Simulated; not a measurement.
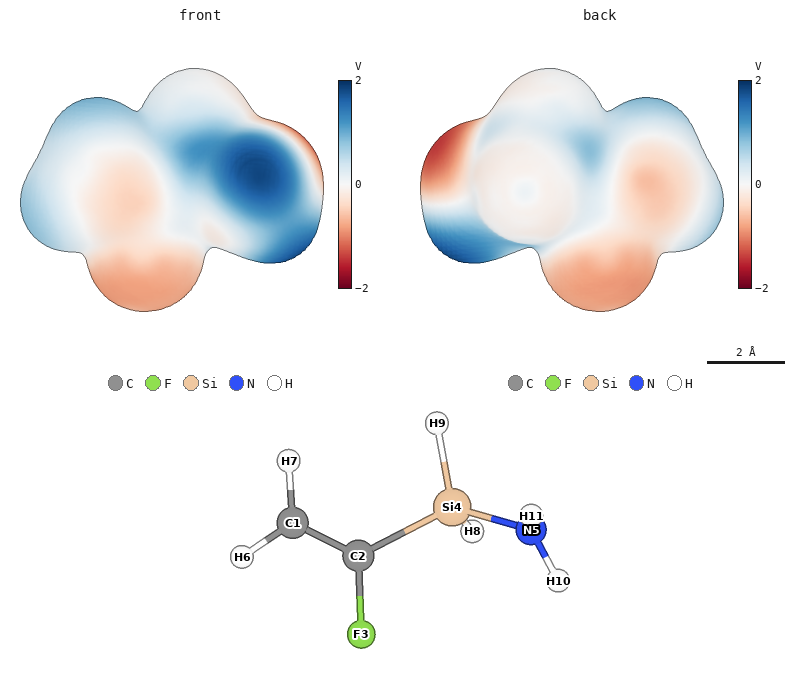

*C$_{2}$H$_{6}$FNSi (SMILES C=C(F)[SiH2]N). The molecular electrostatic potential painted on the density surface at 0.002 e/bohr³, seen from the front and from behind; the colour scale runs from red (negative) to blue (positive). The bare structure is drawn below in the same view.*

All numbers below come from RKS B3LYP/6-31G* in the program.

```xyz
11

C     1.2162    1.3770    0.8151
C     0.7638    0.1711    0.4715
F    -0.5916   -0.0165    0.3783
Si    1.7629   -1.3848    0.0789
N     1.5040   -2.7489    1.1121
H     0.5413    2.2052    1.0152
H     2.2826    1.5557    0.9005
H     1.3879   -1.8229   -1.2891
H     3.1883   -0.9734    0.1614
H     0.6695   -3.3083    0.9803
H     1.7416   -2.6912    2.0955
```

> Describe the electrostatic potential map.

The most negative region (about −1.3 V) lies over N5, the most positive (about +1.8 V) over H10 and H11. N5 is a likely acceptor of a hydrogen bond.

Cost: the B3LYP/6-31G* relaxation behind this (11 atoms in its input) took 41 s of wall time on one thread of Intel Xeon Platinum 8488C (Sapphire Rapids). The host was shared with other jobs. The program was a development build.
